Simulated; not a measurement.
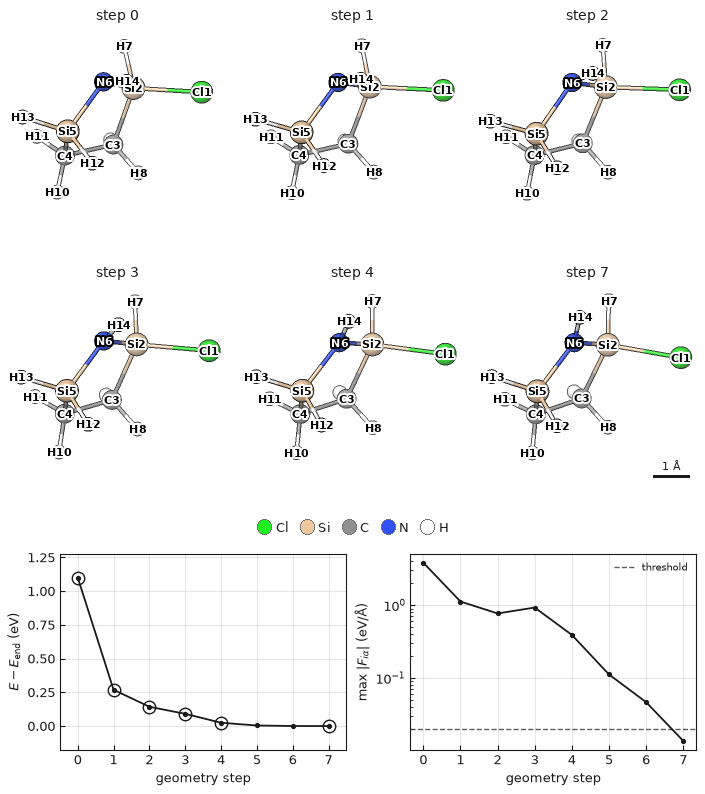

Frames of a relaxation of C2H8ClNSi2, marked on the history of the run. Style: ball-and-stick. Shown from a free direction.

The run prepares the start of a later molecular dynamics calculation, from a guessed geometry.

The calculation used an electronic-structure code, RKS PBE/STO-3G. (no spin polarisation; force threshold 0.02 eV/Å; at most 40 steps)

Question: What happens along the run?

Answer: An H atom moves most after the best rigid fit: 0.77 Å. By element the largest moves are H 0.77 Å, Cl 0.36 Å, Si 0.14 Å, N 0.12 Å, C 0.10 Å. Some distances before and after: Cl–Si 2.000 → 2.146 Å, C–Si 1.813 → 1.897 Å, C–H 1.158 → 1.106 Å, C–H 1.057 → 1.106 Å. Among the angles between lasting bonds that change: Si–N–H 108.7° → 121.9°, Si–N–H 110.8° → 121.8°, Si–N–Si 104.8° → 115.3°. Over 7 geometry steps the energy falls by 1.101 eV. Largest force component: 3.8 eV/Å at the start, 0.014 eV/Å at the end. Cost: 22 s on 1 thread of Arm Neoverse V2 (shared host), peak memory 0.14 GiB. From step 0 to 1: the Cl atom moves most (0.19 Å), energy −0.832 eV. From step 1 to 2: an H atom moves most (0.19 Å), energy −0.126 eV. From step 2 to 3: an H atom moves most (0.20 Å), energy −0.052 eV. From step 3 to 4: an H atom moves most (0.17 Å), energy −0.066 eV. From step 4 to 7: an H atom moves most (0.17 Å), energy −0.025 eV.

```
step  E − E(0), eV  largest force component, eV/Å
   0        0.0000                         3.8302
   1       -0.8322                         1.1237
   2       -0.9581                         0.7706
   3       -1.0104                         0.9283
   4       -1.0765                         0.3918
   5       -1.0969                         0.1123
   6       -1.1007                         0.0468
   7       -1.1011                         0.0138
```

Limits of the set-up: STO-3G is a minimal basis, so the numbers are rough.
